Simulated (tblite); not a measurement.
Geometry relaxation of C3H9GaO (part 1 of 4)

System: C3H9GaO, SMILES CC(C)[O][GaH2].
Method: GFN2-xTB geometry optimisation, gas phase (tblite 0.8.0).

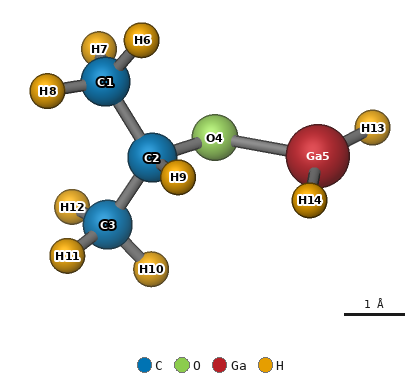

The starting structure (ball-and-stick view, seen at a tilt; atoms are numbered from 1 in the order of the input). Sticks mark near contacts. Bond lengths as drawn: C–C 1.46 to 1.51 Å, C–H 1.09 to 1.15 Å, C–O 1.41 Å, Ga–H 1.44 to 1.57 Å and Ga–O 2.04 Å.

**Input**
```
{"job": {"kind": "relax", "xc": "GFN2-xTB", "basis": "xTB"}, "charge": 0, "multiplicity": 1}
C     -0.977500     0.115300     1.296800
C     -0.240200    -0.101000     0.001900
C     -1.041500     0.003300    -1.217200
O      0.762900     0.885700    -0.045600
Ga     2.526700    -0.135200    -0.029000
H     -0.325300    -0.190300     2.139300
H     -1.126200     1.218300     1.454600
H     -1.922600    -0.421400     1.359400
H      0.236500    -1.142800     0.040200
H     -0.353700     0.090500    -2.067100
H     -1.686800    -0.885800    -1.415200
H     -1.677100     0.933500    -1.243900
H      3.385400     1.178100    -0.047300
H      2.438200    -1.549000    -0.271200
```

The first line tells a small driver script what to run in tblite; the rest is the geometry in Å.

Launch command:
```bash
OMP_NUM_THREADS=1 python <driver script> task.json out
```

**What the program printed**
```
step      E/eV     max force
  0    -442.30657    4.091
  1    -442.74813    2.489
  2    -443.00490    0.986
  3    -443.06636    0.654
  4    -443.09239    0.599
  5    -443.13150    0.591
  6    -443.15770    0.698
  7    -443.19211    0.652
  8    -443.21159    0.486
  9    -443.22671    0.291
 10    -443.23612    0.284
 11    -443.24662    0.327
 12    -443.25507    0.316
 13    -443.26140    0.194
 14    -443.26664    0.169
 15    -443.27123    0.247
 16    -443.27608    0.282
 17    -443.28171    0.250
 18    -443.28650    0.162
 19    -443.28970    0.145
 20    -443.29256    0.175
 21    -443.29633    0.194
 22    -443.30094    0.192
 23    -443.30571    0.169
 24    -443.31019    0.161
 25    -443.31445    0.203
 26    -443.31858    0.178
 27    -443.32287    0.187
 28    -443.32755    0.211
 29    -443.33252    0.203
 30    -443.33765    0.184
 31    -443.34263    0.173
 32    -443.34715    0.165
 33    -443.35181    0.227
 34    -443.35797    0.255
 35    -443.36835    0.311
 36    -443.38535    0.430
 37    -443.40390    0.440
 38    -443.41912    0.310
 39    -443.35224    0.935
 40    -443.43216    0.311
 41    -443.43579    0.261
 42    -443.44538    0.171
 43    -443.44879    0.157
 44    -443.45280    0.155
 45    -443.45467    0.146
 46    -443.45650    0.109
 47    -443.45813    0.087
 48    -443.45964    0.096
 49    -443.46056    0.095
 50    -443.46180    0.102
 51    -443.46367    0.134
 52    -443.46633    0.169
 53    -443.46917    0.164
 54    -443.47159    0.120
 55    -443.47417    0.131
 56    -443.47813    0.192
 57    -443.47612    0.294
 58    -443.48694    0.285
 59    -443.49109    0.161
 60    -443.49570    0.119
 61    -443.49716    0.110
 62    -443.50044    0.120
 63    -443.50316    0.124
 64    -443.50524    0.143
 65    -443.50685    0.098
 66    -443.50938    0.110
 67    -443.51113    0.129
 68    -443.51268    0.092
 69    -443.51400    0.086
 70    -443.51512    0.088
 71    -443.51626    0.088
 72    -443.51743    0.076
 73    -443.51852    0.082
 74    -443.51946    0.075
 75    -443.52001    0.084
 76    -443.52053    0.085
 77    -443.52098    0.054
 78    -443.52158    0.047
 79    -443.52228    0.061
 80    -443.52310    0.063
 81    -443.52364    0.054
 82    -443.52390    0.042
 83    -443.52406    0.033
 84    -443.52432    0.037
 85    -443.52469    0.052
 86    -443.52498    0.036
 87    -443.52515    0.026
 88    -443.52526    0.022
 89    -443.52535    0.021
 90    -443.52541    0.018
 91    -443.52545    0.011
 92    -443.52548    0.012
 93    -443.52549    0.012
 94    -443.52551    0.011
 95    -443.52553    0.012
 96    -443.52556    0.012
 97    -443.52559    0.014
 98    -443.52563    0.016
 99    -443.52566    0.013
100    -443.52568    0.013
101    -443.52571    0.016
102    -443.52575    0.021
103    -443.52581    0.021
104    -443.52588    0.023
105    -443.52595    0.021
106    -443.52600    0.015
107    -443.52602    0.013
108    -443.52604    0.010
```

**Trajectory as extended XYZ (Å, eV, eV/Å), 57 of the 109 frames kept, from step=0 to step=108**
```
14
Properties=species:S:1:pos:R:3:forces:R:3 step=0 energy=-442.30657
C    -0.9775    0.1153    1.2968   -0.1700   0.7840   1.2540
C    -0.2402   -0.1010    0.0019    0.9560  -0.0840   1.1480
C    -1.0415    0.0033   -1.2172   -1.9040   0.2610  -2.1050
O     0.7629    0.8857   -0.0456    2.2530  -1.6680   0.0270
Ga    2.5267   -0.1352   -0.0290   -1.6210   3.7560   0.0510
H    -0.3253   -0.1903    2.1393   -0.3030  -0.0250  -0.3500
H    -1.1262    1.2183    1.4546   -0.1420  -1.0150  -0.3450
H    -1.9226   -0.4214    1.3594    0.0620   0.0950  -0.0610
H     0.2365   -1.1428    0.0402   -0.4090   0.3220  -0.0900
H    -0.3537    0.0905   -2.0671   -0.0860  -0.0440   0.0410
H    -1.6868   -0.8858   -1.4152    0.3250   0.6580   0.3370
H    -1.6771    0.9335   -1.2439    0.5670  -0.9230   0.2170
H     3.3854    1.1781   -0.0473    0.4180  -0.5040   0.0480
H     2.4382   -1.5490   -0.2712    0.0530  -1.6120  -0.1720
14
Properties=species:S:1:pos:R:3:forces:R:3 step=2 energy=-443.00490
C    -0.9816    0.1326    1.3300    0.1520  -0.2940  -0.4140
C    -0.2262   -0.1025    0.0208   -0.2060  -0.0800  -0.2000
C    -1.0763    0.0108   -1.2603    0.7120  -0.0530   0.4890
O     0.8495    0.8203   -0.0434    0.5400  -0.8210   0.0810
Ga    2.4588   -0.0152   -0.0320   -0.7640   0.4060  -0.2620
H    -0.3340   -0.1926    2.1341    0.0430  -0.1140   0.3050
H    -1.1345    1.1918    1.4441   -0.2770   0.3020   0.0060
H    -1.9191   -0.4164    1.3575    0.0240   0.0700  -0.0060
H     0.2189   -1.1322    0.0378   -0.4340   0.0210  -0.0040
H    -0.3573    0.0890   -2.0706   -0.0500  -0.0180  -0.2570
H    -1.6835   -0.8700   -1.4056   -0.2210  -0.0590   0.0660
H    -1.6656    0.9095   -1.2378   -0.2780   0.2170   0.0110
H     3.4067    1.1633   -0.0454    0.5970   0.0120   0.0330
H     2.4426   -1.5891   -0.2736    0.1610   0.4110   0.1520
14
Properties=species:S:1:pos:R:3:forces:R:3 step=4 energy=-443.09239
C    -0.9766    0.1292    1.3240    0.0450   0.0220  -0.0640
C    -0.2279   -0.1074    0.0187   -0.0440  -0.1580  -0.0510
C    -1.0632    0.0120   -1.2538    0.0710   0.0600   0.1100
O     0.8769    0.7812   -0.0397   -0.3000  -0.1080   0.0640
Ga    2.4270    0.0197   -0.0429    0.2690  -0.2080  -0.2490
H    -0.3352   -0.1968    2.1430   -0.0600  -0.0170   0.0780
H    -1.1463    1.1950    1.4419   -0.1510   0.0310  -0.0240
H    -1.9177   -0.4134    1.3564    0.0360   0.0200  -0.0390
H     0.1984   -1.1318    0.0372   -0.3330  -0.2600   0.0050
H    -0.3596    0.0879   -2.0810   -0.0600  -0.0200  -0.1310
H    -1.6892   -0.8669   -1.4003   -0.0140   0.1150   0.1040
H    -1.6716    0.9105   -1.2360   -0.0420   0.0170   0.0150
H     3.4338    1.1599   -0.0437    0.4340  -0.0510   0.0240
H     2.4498   -1.5800   -0.2681    0.1490   0.5590   0.1570
14
Properties=species:S:1:pos:R:3:forces:R:3 step=6 energy=-443.15770
C    -0.9712    0.1290    1.3165   -0.2380   0.1100   0.3520
C    -0.2325   -0.1243    0.0156   -0.0060  -0.0440   0.2210
C    -1.0520    0.0179   -1.2444   -0.4990   0.0390  -0.4860
O     0.8704    0.7481   -0.0319    0.1010   0.2110  -0.0050
Ga    2.4323    0.0266   -0.0722    0.4800   0.2620  -0.1150
H    -0.3419   -0.2003    2.1544   -0.1380   0.1110  -0.1740
H    -1.1666    1.1990    1.4378    0.0400  -0.2150  -0.0950
H    -1.9141   -0.4101    1.3523   -0.0100  -0.0420  -0.0340
H     0.1557   -1.1568    0.0373   -0.1280  -0.3740   0.0080
H    -0.3672    0.0854   -2.0979   -0.1290  -0.0070   0.1360
H    -1.6940   -0.8546   -1.3876    0.0380   0.1290   0.0660
H    -1.6782    0.9128   -1.2331    0.1740  -0.0710   0.0600
H     3.4896    1.1519   -0.0405    0.1560  -0.2110   0.0000
H     2.4683   -1.5256   -0.2506    0.1580   0.1010   0.0650
14
Properties=species:S:1:pos:R:3:forces:R:3 step=8 energy=-443.21159
C    -0.9790    0.1312    1.3236   -0.1640  -0.0610  -0.0170
C    -0.2409   -0.1439    0.0203    0.0100   0.0290   0.0270
C    -1.0606    0.0251   -1.2529   -0.1600  -0.0570   0.0230
O     0.8758    0.7191   -0.0236    0.0560   0.1090  -0.0270
Ga    2.4616    0.0587   -0.1106    0.3210   0.3650   0.0200
H    -0.3563   -0.1974    2.1591   -0.0540   0.1160  -0.0620
H    -1.1867    1.1941    1.4279    0.0800  -0.0300  -0.0500
H    -1.9142   -0.4107    1.3466   -0.2030  -0.1440   0.0320
H     0.1007   -1.2027    0.0381    0.0080   0.0150   0.0230
H    -0.3831    0.0826   -2.1091   -0.0710   0.0090   0.1250
H    -1.7026   -0.8386   -1.3719   -0.1800  -0.1080  -0.0840
H    -1.6778    0.9162   -1.2264    0.0750   0.1440   0.0340
H     3.5618    1.1304   -0.0375    0.0940  -0.0900  -0.0300
H     2.5000   -1.4653   -0.2280    0.1890  -0.2970  -0.0140
14
Properties=species:S:1:pos:R:3:forces:R:3 step=10 energy=-443.23612
C    -0.9926    0.1279    1.3248   -0.0330  -0.0960  -0.1830
C    -0.2451   -0.1517    0.0232   -0.0320   0.0020  -0.0840
C    -1.0735    0.0249   -1.2537    0.0580  -0.0480   0.2340
O     0.8815    0.7110   -0.0214   -0.0470  -0.0770  -0.0220
Ga    2.4923    0.0922   -0.1275   -0.0890  -0.1130   0.0460
H    -0.3667   -0.1889    2.1579   -0.0330   0.0480   0.0300
H    -1.1918    1.1903    1.4199   -0.0070   0.0500  -0.0370
H    -1.9265   -0.4196    1.3460   -0.1310  -0.0780   0.0360
H     0.0759   -1.2218    0.0401    0.0940   0.2170   0.0200
H    -0.3952    0.0816   -2.1067   -0.0440  -0.0150   0.0600
H    -1.7182   -0.8371   -1.3699   -0.1860  -0.0490  -0.0830
H    -1.6731    0.9267   -1.2210    0.0080   0.1180   0.0320
H     3.6041    1.1168   -0.0379    0.2430   0.1450  -0.0280
H     2.5276   -1.4532   -0.2180    0.2000  -0.1050  -0.0210
14
Properties=species:S:1:pos:R:3:forces:R:3 step=12 energy=-443.25507
C    -1.0083    0.1203    1.3167    0.0120   0.0270   0.0120
C    -0.2504   -0.1580    0.0223   -0.0720  -0.0110  -0.0040
C    -1.0862    0.0219   -1.2437   -0.0130   0.0300  -0.0110
O     0.8835    0.7008   -0.0217   -0.0580  -0.0940  -0.0230
Ga    2.5133    0.1125   -0.1369   -0.1560  -0.2640   0.0750
H    -0.3794   -0.1776    2.1568   -0.0730  -0.0190   0.0000
H    -1.1962    1.1877    1.4094   -0.0990  -0.0330  -0.0690
H    -1.9456   -0.4324    1.3478    0.0670   0.0540  -0.0130
H     0.0644   -1.2229    0.0431    0.1610   0.0820  -0.0030
H    -0.4095    0.0793   -2.0982   -0.0380  -0.0510   0.0220
H    -1.7439   -0.8369   -1.3738   -0.0510   0.1560   0.0160
H    -1.6663    0.9418   -1.2133    0.0110  -0.0500   0.0590
H     3.6565    1.1154   -0.0407    0.1230   0.1100  -0.0360
H     2.5668   -1.4526   -0.2120    0.1870   0.0640  -0.0240
14
Properties=species:S:1:pos:R:3:forces:R:3 step=14 energy=-443.26664
C    -1.0173    0.1170    1.3119    0.0060   0.0650   0.0890
C    -0.2575   -0.1621    0.0217    0.0000  -0.0290   0.0480
C    -1.0948    0.0216   -1.2376   -0.0460   0.0470  -0.1090
O     0.8807    0.6903   -0.0238    0.0220  -0.0020  -0.0220
Ga    2.5183    0.1095   -0.1362    0.0300  -0.0220   0.0900
H    -0.3914   -0.1719    2.1564   -0.0460  -0.0400   0.0170
H    -1.2050    1.1847    1.3985   -0.1230  -0.0190  -0.0650
H    -1.9539   -0.4373    1.3482    0.0780   0.0640  -0.0370
H     0.0694   -1.2178    0.0447    0.0980  -0.0830  -0.0160
H    -0.4200    0.0746   -2.0916    0.0000  -0.0460  -0.0460
H    -1.7639   -0.8276   -1.3757   -0.0290   0.1530   0.0650
H    -1.6618    0.9490   -1.2047   -0.0170  -0.0390   0.0580
H     3.6925    1.1206   -0.0453   -0.1310  -0.0710  -0.0490
H     2.6032   -1.4515   -0.2107    0.1580   0.0250  -0.0240
14
Properties=species:S:1:pos:R:3:forces:R:3 step=15 energy=-443.27123
C    -1.0201    0.1173    1.3116    0.0120   0.0390   0.0460
C    -0.2607   -0.1645    0.0221    0.0550  -0.0320   0.0290
C    -1.0981    0.0228   -1.2370   -0.0070   0.0320  -0.0550
O     0.8796    0.6855   -0.0253    0.0560   0.0310  -0.0160
Ga    2.5196    0.1058   -0.1330    0.0930   0.0910   0.0860
H    -0.3972   -0.1711    2.1571   -0.0170  -0.0280   0.0420
H    -1.2122    1.1835    1.3925   -0.1070   0.0170  -0.0460
H    -1.9547   -0.4372    1.3474    0.0250   0.0290  -0.0370
H     0.0749   -1.2172    0.0448    0.0310  -0.1070  -0.0160
H    -0.4240    0.0713   -2.0905    0.0100  -0.0310  -0.0690
H    -1.7727   -0.8195   -1.3748   -0.0560   0.0860   0.0620
H    -1.6609    0.9507   -1.1997   -0.0280   0.0150   0.0430
H     3.7032    1.1216   -0.0486   -0.2090  -0.1230  -0.0490
H     2.6220   -1.4500   -0.2110    0.1420  -0.0190  -0.0210
14
Properties=species:S:1:pos:R:3:forces:R:3 step=17 energy=-443.28171
C    -1.0260    0.1191    1.3120    0.0250  -0.0410  -0.0890
C    -0.2640   -0.1723    0.0238    0.1250   0.0030  -0.0430
C    -1.1052    0.0273   -1.2364    0.0820  -0.0110   0.1020
O     0.8814    0.6748   -0.0294    0.0860   0.0310   0.0090
Ga    2.5288    0.1039   -0.1213    0.0910   0.1220   0.0460
H    -0.4124   -0.1700    2.1622    0.0200   0.0410   0.0630
H    -1.2362    1.1822    1.3753   -0.0190   0.0450   0.0040
H    -1.9568   -0.4363    1.3430   -0.0720  -0.0550  -0.0330
H     0.0866   -1.2225    0.0444   -0.1200  -0.0550  -0.0090
H    -0.4339    0.0619   -2.0926   -0.0210   0.0090  -0.0610
H    -1.7988   -0.7962   -1.3685   -0.0740  -0.0490   0.0490
H    -1.6602    0.9575   -1.1852    0.0160   0.0980  -0.0020
H     3.7179    1.1161   -0.0592   -0.2310  -0.0920  -0.0300
H     2.6773   -1.4464   -0.2122    0.0930  -0.0440  -0.0080
14
Properties=species:S:1:pos:R:3:forces:R:3 step=19 energy=-443.28970
C    -1.0292    0.1191    1.3090    0.0010  -0.0500  -0.0770
C    -0.2592   -0.1780    0.0236    0.0380   0.0330  -0.0340
C    -1.1076    0.0307   -1.2329    0.0390  -0.0090   0.0780
O     0.8887    0.6684   -0.0318    0.0580  -0.0370   0.0290
Ga    2.5405    0.1079   -0.1097   -0.0420  -0.0890  -0.0060
H    -0.4235   -0.1662    2.1689   -0.0080   0.0930  -0.0060
H    -1.2554    1.1820    1.3622    0.0630  -0.0280   0.0160
H    -1.9609   -0.4383    1.3369   -0.0190  -0.0630  -0.0450
H     0.0880   -1.2310    0.0433   -0.1430   0.0200  -0.0060
H    -0.4434    0.0551   -2.0975   -0.0750   0.0210   0.0040
H    -1.8211   -0.7795   -1.3594    0.0150  -0.0390   0.0640
H    -1.6571    0.9668   -1.1742    0.1060   0.0540  -0.0210
H     3.7140    1.1069   -0.0691   -0.0790   0.0800  -0.0060
H     2.7249   -1.4449   -0.2136    0.0470   0.0140   0.0100
14
Properties=species:S:1:pos:R:3:forces:R:3 step=21 energy=-443.29633
C    -1.0309    0.1159    1.3022   -0.0300   0.0250   0.0550
C    -0.2519   -0.1788    0.0217   -0.0950   0.0000   0.0400
C    -1.1068    0.0326   -1.2263   -0.0600   0.0370  -0.0750
O     0.8984    0.6629   -0.0308   -0.0130  -0.0890   0.0320
Ga    2.5459    0.1038   -0.1020   -0.0640  -0.1800  -0.0360
H    -0.4305   -0.1563    2.1724   -0.0280   0.0550  -0.0670
H    -1.2618    1.1795    1.3556    0.0550  -0.0630  -0.0150
H    -1.9641   -0.4447    1.3287    0.0830  -0.0220  -0.0570
H     0.0767   -1.2362    0.0418   -0.0480   0.0140  -0.0100
H    -0.4550    0.0527   -2.1011   -0.0550  -0.0060   0.0220
H    -1.8324   -0.7721   -1.3472    0.0910   0.0410   0.0880
H    -1.6461    0.9769   -1.1693    0.1120  -0.0020  -0.0030
H     3.6996    1.1068   -0.0760    0.0290   0.1830   0.0060
H     2.7575   -1.4441   -0.2141    0.0220   0.0080   0.0180
14
Properties=species:S:1:pos:R:3:forces:R:3 step=23 energy=-443.30571
C    -1.0370    0.1120    1.2930   -0.0340   0.0790   0.1200
C    -0.2487   -0.1824    0.0209   -0.1380  -0.0510   0.0640
C    -1.1092    0.0391   -1.2179   -0.0800   0.0650  -0.1340
O     0.9117    0.6435   -0.0270   -0.0740  -0.1260   0.0330
Ga    2.5538    0.0849   -0.0919    0.0640  -0.0170  -0.0620
H    -0.4463   -0.1361    2.1750    0.0160  -0.0450  -0.0500
H    -1.2731    1.1724    1.3405   -0.0110   0.0210  -0.0440
H    -1.9651   -0.4577    1.3106    0.0950  -0.0010  -0.0240
H     0.0555   -1.2444    0.0388    0.0390  -0.0330  -0.0090
H    -0.4795    0.0464   -2.1062    0.0360  -0.0460  -0.0110
H    -1.8505   -0.7539   -1.3199    0.0700   0.0770   0.0690
H    -1.6206    0.9969   -1.1589    0.0250   0.0200   0.0070
H     3.6843    1.1202   -0.0884   -0.0050   0.1610   0.0180
H     2.8232   -1.4418   -0.2128   -0.0030  -0.1040   0.0220
```

Time and hardware: the GFN2-xTB geometry optimisation behind this (14 atoms in its input) took 1.3 s on one thread of AMD EPYC 7R43. The host was shared with other jobs, which can slow a run.
